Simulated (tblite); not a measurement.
# Molecular dynamics, with input and output: C₆H₇NO

System: C₆H₇NO (2-pyridinemethanol).
Method: GFN2-xTB Langevin dynamics, gas phase (tblite 0.8.0).

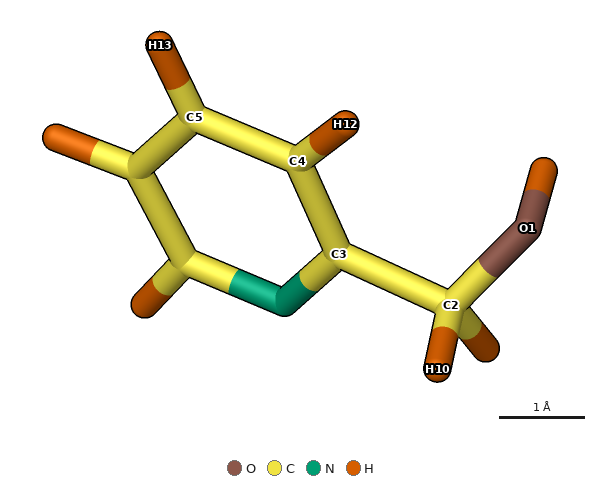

Figure 1. The input geometry (stick view, seen at a tilt; atoms are numbered from 1 in the order of the input). Bond lengths as drawn: C–C 1.38 to 1.51 Å, C–H 1.08 to 1.10 Å, C–N 1.32 to 1.33 Å, C–O 1.41 Å and H–O 0.96 Å.

Input file:
```
{"job": {"dt": 1.5, "steps": 5000, "equilibration": 400, "friction": 0.005, "h_mass": 4.0, "temperature": 800, "xc": "GFN2-xTB", "basis": "xTB", "kind": "md"}, "charge": 0, "multiplicity": 1}
O      2.780810     0.400123    -0.067400
C      1.919306    -0.707453     0.039763
C      0.457726    -0.337149     0.093632
C      0.043841     0.880301     0.625018
C     -1.310235     1.164936     0.653022
C     -2.200233     0.225680     0.155666
C     -1.684949    -0.957818    -0.350180
N     -0.393551    -1.233550    -0.387403
H      2.587753     0.864497    -0.889476
H      2.195755    -1.204237     0.975718
H      2.072306    -1.421524    -0.780211
H      0.777010     1.574712     1.005909
H     -1.665593     2.101874     1.057591
H     -3.263728     0.406519     0.158961
H     -2.333874    -1.724952    -0.752506
```

The first line tells a small driver script what to run in tblite; the rest is the geometry in Å.

Run on 1 CPU thread, shared host.

Launch command:
```bash
OMP_NUM_THREADS=1 python <driver script> task.json out
```

Output:
```
t/fs     T/K   E - E0/eV
     0.0   1108.0     0.0000
   337.5    720.6     1.3575
   675.0    784.7     1.1405
  1012.5    664.1     1.1967
  1350.0    595.0     1.2228
  1687.5    796.0     0.8481
  2025.0    613.1     1.1595
  2362.5    677.8     1.6165
  2700.0    820.8     1.4945
  3037.5    909.1     1.9484
  3375.0    728.8     1.5377
  3712.5    358.3     1.2392
  4050.0    654.7     1.2913
  4387.5    691.9     1.4256
  4725.0    960.0     1.6758
  5062.5    791.7     1.4226
  5400.0    680.2     0.8844
  5737.5    694.4     1.3688
  6075.0    676.8     1.1039
  6412.5    655.5     1.1597
  6750.0    550.2     1.3513
  7087.5    736.8     0.9658
  7425.0    875.0     1.1314
  7762.5    716.7     1.4850
  8100.0    722.0     1.4055
```

Trajectory as extended XYZ (Å, eV, eV/Å), 7 of the 25 frames kept, from step=0 to step=5400:
```
15
Properties=species:S:1:pos:R:3:forces:R:3 step=0 time_fs=0.0 energy=-636.16461 temperature=1108.0
O     2.7808    0.4001   -0.0674    0.0000   0.0010  -0.0010
C     1.9193   -0.7075    0.0398    0.0000  -0.0020  -0.0010
C     0.4577   -0.3371    0.0936    0.0010  -0.0020   0.0020
C     0.0438    0.8803    0.6250    0.0020   0.0010  -0.0010
C    -1.3102    1.1649    0.6530   -0.0010   0.0010   0.0000
C    -2.2002    0.2257    0.1557   -0.0010   0.0000   0.0000
C    -1.6849   -0.9578   -0.3502    0.0010   0.0010   0.0000
N    -0.3936   -1.2336   -0.3874    0.0010  -0.0010  -0.0010
H     2.5878    0.8645   -0.8895    0.0010  -0.0010   0.0010
H     2.1958   -1.2042    0.9757    0.0000   0.0000  -0.0010
H     2.0723   -1.4215   -0.7802   -0.0010   0.0000   0.0010
H     0.7770    1.5747    1.0059   -0.0010   0.0030   0.0000
H    -1.6656    2.1019    1.0576    0.0000   0.0000   0.0020
H    -3.2637    0.4065    0.1590   -0.0020   0.0000   0.0000
H    -2.3339   -1.7250   -0.7525    0.0000  -0.0020  -0.0010
15
Properties=species:S:1:pos:R:3:forces:R:3 step=900 time_fs=1350.0 energy=-634.94179 temperature=595.0
O     0.8779   -4.6470   -1.7555   -1.0970  -0.1480  -0.4450
C     0.8831   -3.7965   -0.6876    1.1650   3.2770   0.8130
C    -0.1253   -2.6038   -0.8324    1.5610   0.0440  -0.3810
C     0.1368   -1.2867   -0.3539    1.2210  -3.5430   2.2830
C    -0.4495   -0.2241   -0.8424   -2.7280   2.8870  -1.1420
C    -1.2925   -0.4660   -1.9388    1.2530  -1.8740   1.2790
C    -1.5526   -1.7910   -2.3444   -0.4760   3.6900  -0.6030
N    -1.0334   -2.8171   -1.7609    0.7310  -1.4190  -0.2810
H     0.0217   -4.4518   -2.2244    0.7050  -0.3010   0.2820
H     1.9457   -3.2669   -0.5967   -1.6010  -0.8830  -0.3250
H     0.7273   -4.2003    0.2946   -0.2020  -1.0000   0.4980
H     0.6525   -1.0955    0.5607    0.9860  -0.6380   0.3630
H    -0.3788    0.7631   -0.3045    0.0550  -0.9290  -1.0590
H    -1.6335    0.3111   -2.4840   -1.2650   2.1920  -1.5710
H    -2.1162   -1.7316   -3.2721   -0.3070  -1.3550   0.2900
15
Properties=species:S:1:pos:R:3:forces:R:3 step=1800 time_fs=2700.0 energy=-634.67009 temperature=820.8
O     2.6942   -2.1108   -0.9755    2.5930  -3.5100  -0.3840
C     2.2393   -0.9873   -0.5130   -3.1560   2.0490   2.1070
C     1.3641   -0.2420   -1.5053    1.5260   0.6480  -1.8490
C     1.2117    1.1651   -1.3262    0.9200  -1.1420   1.6350
C     0.5160    1.9012   -2.2714    1.4010  -4.0300  -2.0570
C     0.3842    1.2536   -3.5463   -2.6280  -0.3410   0.7320
C     0.7278   -0.1193   -3.6935   -0.4300   0.1640  -0.3350
N     1.1829   -0.9161   -2.7272   -0.2670   2.8000   1.7140
H     2.3074   -2.2629   -1.8148   -0.6380  -0.4130  -1.5890
H     3.0412   -0.3480   -0.1571    0.2200   0.4020   0.1260
H     1.5915   -1.2813    0.4028    0.3720   0.8960  -0.5170
H     1.7086    1.5701   -0.3240   -1.5420  -0.5730  -2.0750
H     0.1320    2.8095   -2.0859   -0.9250   2.9530   0.3930
H    -0.4690    1.6165   -4.2631    2.2040  -0.2250   0.9810
H     0.5375   -0.5869   -4.6975    0.3510   0.3210   1.1180
15
Properties=species:S:1:pos:R:3:forces:R:3 step=2700 time_fs=4050.0 energy=-634.87333 temperature=654.7
O     2.6124    0.9310   -1.4525    1.3720   0.1110   0.1260
C     2.1354   -0.1615   -2.1716   -0.3270   1.8860  -3.0380
C     0.7577    0.3380   -2.6916   -0.4130  -0.6620   2.2810
C     0.5094    1.7053   -3.0939    1.4160  -5.2650   1.4710
C    -0.7344    2.0255   -3.3961   -2.4530   2.4590  -1.4070
C    -1.7775    1.1478   -3.1919    0.4670  -0.4690  -0.9210
C    -1.3863   -0.0489   -2.5696   -5.5200  -0.8900  -0.4520
N    -0.2470   -0.5021   -2.2451    3.1890   1.7490  -1.3660
H     2.2919    0.8827   -0.5600   -0.2870  -0.0210   0.5620
H     2.1286   -1.0879   -1.6855   -0.5850  -1.1070   1.1270
H     2.8082   -0.3568   -3.0576   -0.2770   0.6050   0.5540
H     1.3347    2.2698   -3.2023    2.3590   1.8990  -0.4540
H    -0.8968    3.0284   -3.8584   -0.1550  -0.7250   0.4230
H    -2.6894    1.3361   -3.7795    0.1700  -0.3810   1.1500
H    -2.2588   -0.7684   -2.3606    1.0450   0.8120  -0.0560
15
Properties=species:S:1:pos:R:3:forces:R:3 step=3600 time_fs=5400.0 energy=-635.28022 temperature=680.2
O     2.3971    1.5818   -1.9331    1.6520  -0.7530   2.5560
C     1.3985    2.2039   -2.6152    0.4630   1.9630   1.1370
C     0.0221    1.7805   -2.4000   -0.5560  -1.5190  -0.2380
C    -0.4266    1.3652   -1.1323   -2.3670   1.1360  -2.3130
C    -1.8182    1.2314   -1.0303   -0.3480  -0.1550  -0.7940
C    -2.5716    1.4409   -2.1919   -0.0600  -0.4680  -0.7460
C    -1.9689    1.6767   -3.4683   -0.7700  -1.2200   1.3720
N    -0.6544    1.7650   -3.5527   -0.9190   0.4810   0.4090
H     2.4125    1.6483   -0.9273   -0.5280   0.1180  -1.5680
H     1.7973    2.1385   -3.5865   -0.3270  -0.0940  -1.7080
H     1.2816    3.3075   -2.3817    0.6960  -0.2460  -0.0210
H     0.1570    1.4571   -0.2957    1.3800  -0.2730   1.5980
H    -2.3664    0.9063   -0.1311    0.6290   0.3200  -0.3890
H    -3.6487    1.2727   -2.1514    0.2850   0.2650  -0.0070
H    -2.6001    1.5740   -4.3795    0.7700   0.4470   0.7110
15
Properties=species:S:1:pos:R:3:forces:R:3 step=4500 time_fs=6750.0 energy=-634.81329 temperature=550.2
O     1.8919    1.0203   -5.2113   -0.6870   0.7870   0.0250
C     1.2272    2.2867   -5.0995    1.3700   0.8650   0.2540
C    -0.2848    2.1783   -5.0001    0.9750  -0.8240   0.2000
C    -0.6854    1.0752   -4.1208   -0.3300   3.2490  -2.0440
C    -1.9334    0.6580   -4.4149   -1.9400  -0.9810  -1.6270
C    -2.7325    1.1322   -5.5290    4.4580   2.7670   2.0130
C    -2.2637    2.3447   -6.0771    0.1380  -0.2070   0.4970
N    -1.0712    2.8951   -5.7987    0.2750  -2.0740   0.7130
H     1.9705    0.7086   -4.3221    0.1280  -0.7130   0.5760
H     1.7481    2.8309   -5.9271   -1.3370   0.1010   0.3190
H     1.5294    2.8077   -4.1522    0.1680  -0.2640  -0.4550
H    -0.1555    0.7454   -3.2607    0.4610  -0.1950   0.0350
H    -2.2162   -0.2326   -3.9027   -0.7970  -0.5100   0.2800
H    -3.4152    0.6506   -6.0783   -2.5740  -1.8150  -0.9100
H    -2.7790    2.9043   -6.8485   -0.3070  -0.1860   0.1230
15
Properties=species:S:1:pos:R:3:forces:R:3 step=5400 time_fs=8100.0 energy=-634.75911 temperature=722.0
O     1.2289    2.1124   -5.4957    2.2220   0.5300  -5.0930
C     0.4680    2.0061   -6.7531   -0.2800   2.0360   1.5670
C    -0.9759    2.2822   -6.3504   -2.8350  -2.6410  -1.8210
C    -2.0375    1.8136   -7.2360    0.2420   0.9110  -1.2230
C    -3.4149    1.9664   -6.9276    0.7190  -0.6750   0.5910
C    -3.6809    2.2488   -5.5437   -0.1760  -1.0300  -2.3050
C    -2.6022    2.2785   -4.7027   -0.6530   1.6230  -0.3830
N    -1.3555    2.3890   -5.1109    1.4890   0.5580   1.7280
H     0.6172    1.7927   -4.9343   -2.6660  -1.4310   3.4410
H     0.4079    1.0824   -7.3371    0.7630  -0.3540   0.6230
H     0.8530    2.7911   -7.4307   -0.0940  -0.2140   0.3100
H    -1.6313    1.4278   -8.2192   -1.0700   0.5510   0.8630
H    -4.2908    1.7231   -7.6292    1.6890   0.3890   0.9450
H    -4.6910    2.2332   -5.1625    0.0500   0.2000  -0.1010
H    -2.8602    2.5981   -3.7155    0.5990  -0.4550   0.8580
```

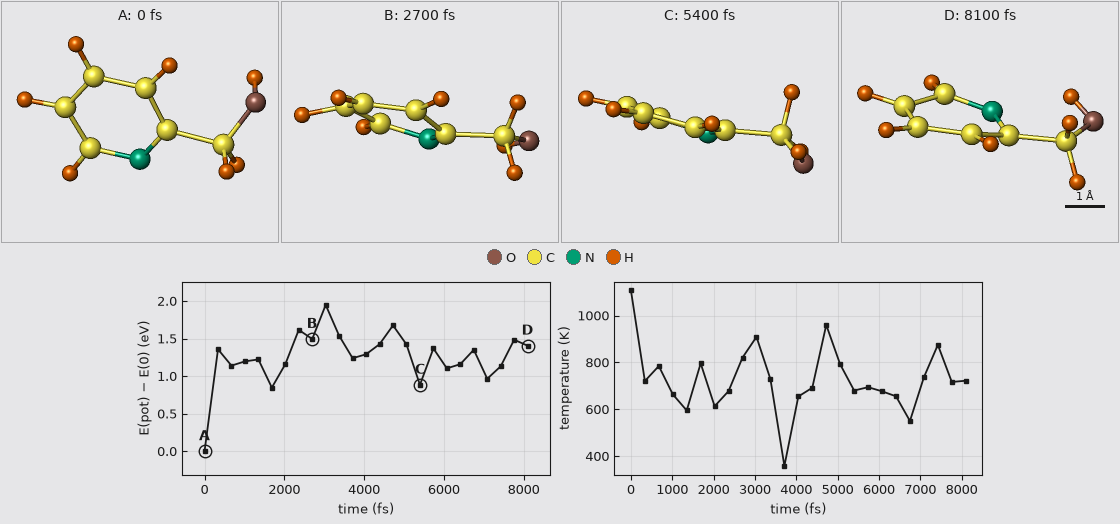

Figure 2. Frames of the molecular dynamics (ball-and-stick, seen at a tilt) above the curves, on which the letters mark them. The trajectory kept here has 25 frames over 8100 fs. The temperature starts at 1108 K, ranges from 358 to 1108 K and averages 724 K over the second half. The potential energy ends 1.406 eV above its first value. After an unweighted best fit of the last frame on the first, the root-mean-square displacement is 1.14 Å, and H9 has moved furthest (2.18 Å).

Summary:

```json
{"quantity": "outcome", "value": "finished"}
{"quantity": "mean temperature over the second half", "value": "724 K"}
{"quantity": "trajectory", "value": "25 frames kept, 8100 fs"}
{"quantity": "wall time", "value": "48 s"}
{"quantity": "peak memory", "value": "0.48 GiB"}
```

Hardware: one thread of Arm Neoverse N1. The machine was shared with other jobs.
